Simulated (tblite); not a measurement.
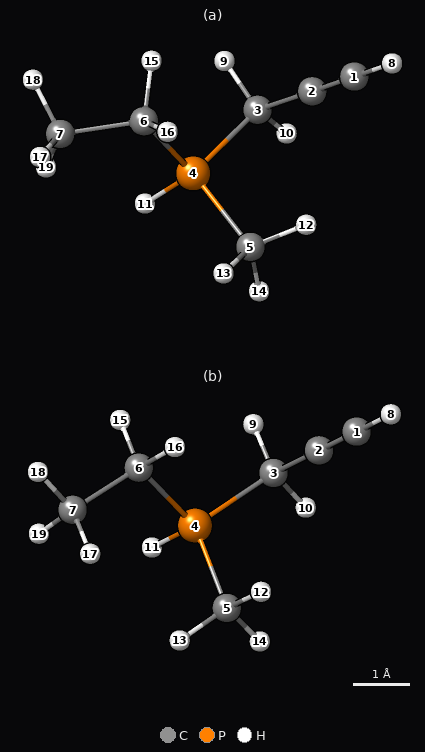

The structure of C₆H₁₂P (charge +1) before (top) and after (bottom) a relaxation, at one scale.

A ball-and-stick model, seen at a tilt.

The calculation used GFN2-xTB geometry optimisation, gas phase (tblite). 

**What changed between the two?**

After 158 geometry steps the energy has fallen by 11.2 kcal/mol. H18 moves most after the best rigid fit: 1.16 Å. Largest moves by element: H 1.16 Å, C 0.45 Å, P 0.23 Å. Among the contacts that change: C2–C3 1.501 → 1.453 Å, P4–H11 1.421 → 1.382 Å, C6–H15 1.128 → 1.095 Å, C5–H14 1.117 → 1.091 Å. Among the angles between lasting bonds that change: C7–C6–H15 104.9° → 110.7°, H17–C7–H19 114.2° → 108.8°, C3–P4–C5 105.2° → 110.2°. Among other motions, groups turn about C6–C7 by about 50°, P4–C6 by about 45°, P4–C5 by about 30°. The run took 1.1 s on 1 thread of Arm Neoverse V1, with other jobs on the host.
